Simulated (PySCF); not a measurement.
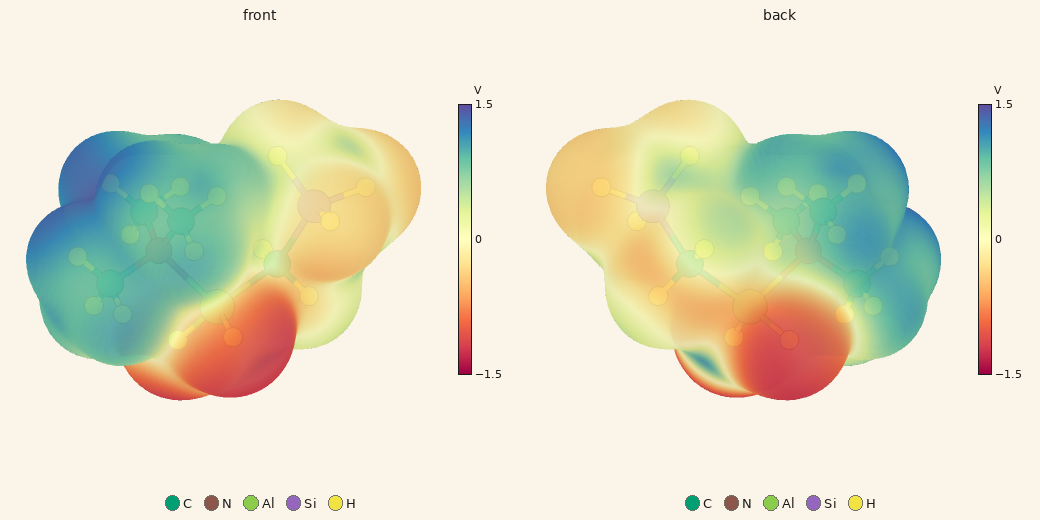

C$_{4}$H$_{16}$AlNSi (SMILES C[N+](C)(C)[AlH2-][CH2][SiH3]). The molecular electrostatic potential painted on the density surface at 0.002 e/bohr³, seen from the front and from behind; the colour scale runs from red (negative) to blue (positive).

Geometry: PBE0-D3(BJ)/def2-SVP.

Method: PBE0/pcSseg-1, SCF density, gas phase, non-relativistic in PySCF 2.14.0.

Input

```
{"job": {"kind": "nmr", "xc": "PBE0", "basis": "pcSseg-1"}, "charge": 0, "multiplicity": 1}
C     -2.337720    -0.743234    -0.448426
N     -1.085911    -0.105760    -0.020893
C     -1.124938     1.334704    -0.299184
C     -0.866165    -0.350446     1.410193
Al     0.435323    -0.978189    -1.144997
C      2.088652     0.095167    -0.883882
Si     2.747930     0.494183     0.808427
H     -3.193075    -0.342640     0.123645
H     -2.494470    -0.563016    -1.519876
H     -2.268241    -1.827660    -0.284572
H     -0.193037     1.801740     0.046210
H     -1.221690     1.495181    -1.382137
H     -1.978097     1.810928     0.215348
H     -1.703003     0.053510     2.006909
H     -0.778809    -1.430564     1.586562
H      0.063100     0.135489     1.734649
H      0.417914    -2.447277    -0.488652
H     -0.224996    -0.808751    -2.604645
H      2.023286     1.029883    -1.469801
H      2.861756    -0.514972    -1.391741
H      2.739500    -0.701011     1.714148
H      1.893645     1.535205     1.482045
H      4.143290     1.044655     0.811003
```

Run with:

```sh
OMP_NUM_THREADS=1 python probes_run.py task.json out
```

Question: Where is the surface potential most negative and most positive?

Answer: The most negative region (about −1.2 V) lies over H17 and H18, the most positive (about +1.4 V) over H8, H13 and H14.

Question: How polar is the molecule by this calculation?

Answer: Its dipole moment is 4.77 D.

Time and hardware: the PBE0/pcSseg-1 NMR shielding run behind this (23 atoms in its input) took 1.7 min on one thread of Arm Neoverse N1, with a peak memory of 1 GiB. The host was shared with other jobs.
